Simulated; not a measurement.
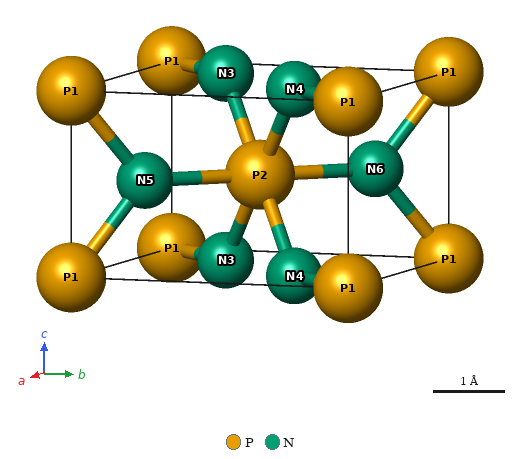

Fig. 1: The structure as given in the input (ball-and-stick view of the cell of the calculation, seen slightly off an axis; atoms are numbered from 1 in the order of the input). Near neighbours in the crystal (not all of them lie inside the picture): P has 6 N at 1.77 to 1.81 Å; N has 3 P at 1.77 to 1.81 Å.

**Geometry relaxation, with input and output: PN₂**

- system: PN₂ (6 atoms in the cell)
- method: DFT, PBE, plane waves, PAW

The structure was made by swapping elements on the sites of another compound; it need not be a known phase. Figures and captions count atoms from 1; the log counts them from 0 in places.

Input
```yaml
crystal:
  lattice:
    - [4.2021344533, 0.0, 0.0]
    - [0.0, 4.2021344533, 0.0]
    - [0.0, 0.0, 2.6788355328]
  atoms:
    - { symbol: P, position: [0.0, 0.0, 0.0] }
    - { symbol: P, position: [0.5, 0.5, 0.5] }
    - { symbol: "N", position: [0.3053957728, 0.3053957728, 0.0] }
    - { symbol: "N", position: [0.6946042272, 0.6946042272, 0.0] }
    - { symbol: "N", position: [0.8053957728, 0.1946042272, 0.5] }
    - { symbol: "N", position: [0.1946042272, 0.8053957728, 0.5] }
basis:
  ecutwfc: "30 meV"
kpoints:
  mp_grid: { grid: [10, 10, 14] }
hamiltonian:
  xc: pbe
scf:
  occupations: { method: gaussian, width: 0.1 }
  max_iter: 60
output:
  forces: true
  eigenvalues: true
  stress: true
relax:
  adjacent_minimum: "off"
  f_tol: 0.01
  max_steps: 80
  cell: { stress_tol: 0.05 }
```

Run as:
```bash
dft run input.yaml --threads 1 --pin off --max-ram 2560MiB --backend cpu --events-out ev --progress --plain --runs-dir out
```

What the program printed
```
Error: inconsistent input (basis.ecutwfc, kpoints): the smallest per-k basis holds n_pw = 0 plane waves (k-point 1, counted from 0 among those solved) but the deck needs at least 16 band(s) per channel, and no run solves more bands than the smallest per-k basis has plane waves; raise basis.ecutwfc until the smallest per-k basis, which caps the automatic band count, holds at least 16 plane waves
```

Outcome

| quantity | value |
| --- | --- |
| outcome | refused by the program |
| space group (tolerance 0.01 Å) | P4₂/mnm (136) |
| hardware | 1 thread of Arm Neoverse V1, 112 GiB of memory available, shared host |

What went wrong

The input was spoiled on purpose: a cutoff in the wrong unit (`basis.ecutwfc`). The program refused the input: “inconsistent input (basis.ecutwfc, kpoints): the smallest per-k basis holds n_pw = 0 plane waves (k-point 1, counted from 0 among those solved) but the deck needs at least 16 band(s) per channel, and no run solves more bands than the smallest per-k basis has plane waves …”

Run time: the run behind this (6 atoms in its input) lasted 0.05 s of wall time on one thread of Arm Neoverse V1. The machine was shared, so the time is rough. The program was a development build.
